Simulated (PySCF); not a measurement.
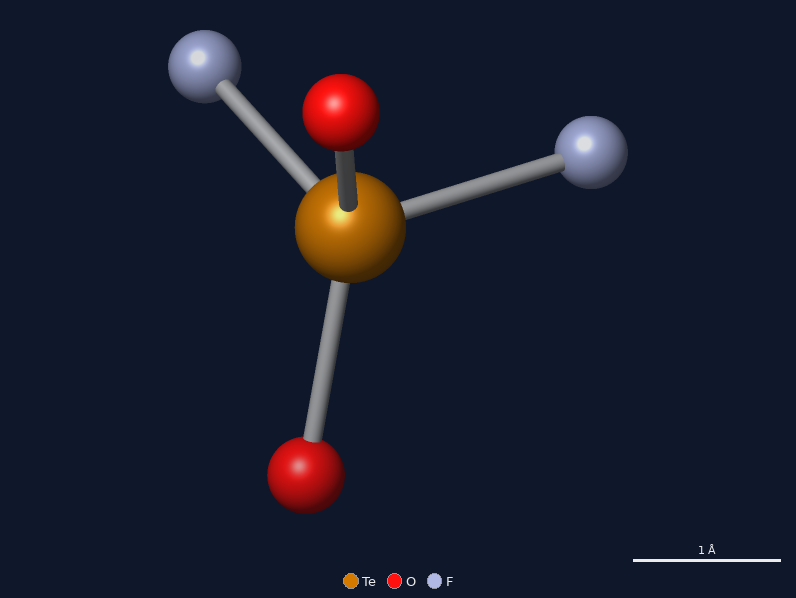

The picture shows a molecular structure as a ball-and-stick model. Every bond is drawn as one stick, whatever its order.

The geometry was computed by an optimisation with PBE0/def2-SVP with core potentials.

Identify the structure.

The molecule is TeO₂F₂. This geometry has C2v symmetry.

More results for the same structure follow; atom numbers are the same in all pictures, views and colours differ.

**Bond orders**

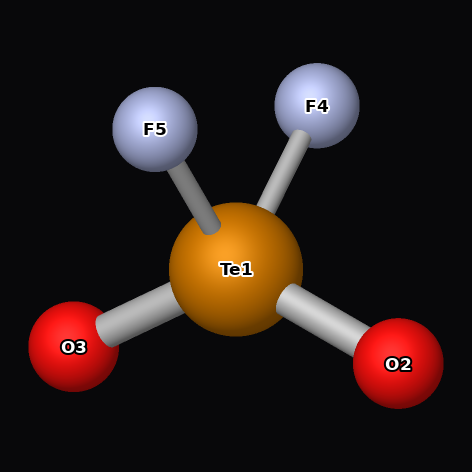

The thickness of each stick grows with its Mayer bond order. Method: PBE0/def2-SVP, core potentials on Te (PySCF 2.14.0).

List the Mayer bond orders of Te1–O2, Te1–F4 (one bond of each equivalent set).

```tsv
bond	Mayer order	length (Å)
Te1–O2	1.67	1.791
Te1–F4	0.85	1.898
```

**Vibrations**

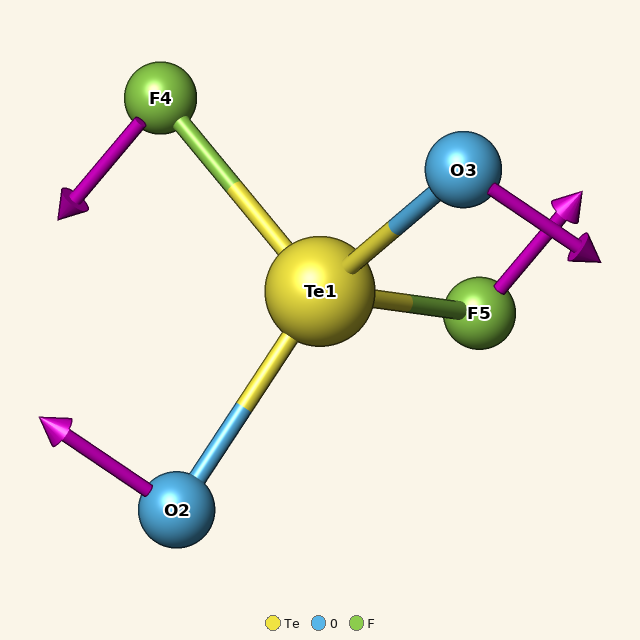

The arrows show one normal mode. Harmonic vibrations computed with RKS-based PBE0, Te def2-SVP with ECP28, O def2-SVP, F def2-SVP; scalar-relativistic core potentials; density fitting (PySCF 2.14.0) at a stationary point of the same level.

What kind of motion is it?

Answer. Mostly F–Te–O bending.

At what wavenumber does it lie?

Answer. 198 cm⁻¹, symmetry a2 in C2v, infrared intensity 0.0 km/mol; it is mode 2 of 9 counted from the lowest.

**Charges**

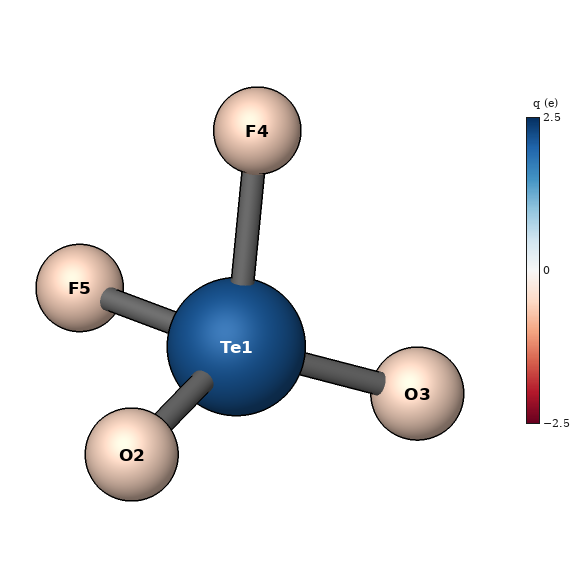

Atoms are coloured by their atomic polar tensor charges. Properties computed with RKS-based PBE0, Te def2-SVP with ECP28, O def2-SVP, F def2-SVP; scalar-relativistic core potentials; density fitting (PySCF 2.14.0).

Give the atomic polar tensor charges atom by atom.

```csv
atom,value (e)
Te1,2.13
O2,−0.51
O3,−0.51
F4,−0.56
F5,−0.56
```

The PySCF run behind this (5 atoms in its input) took 22 s on 4 threads (processor not recorded).
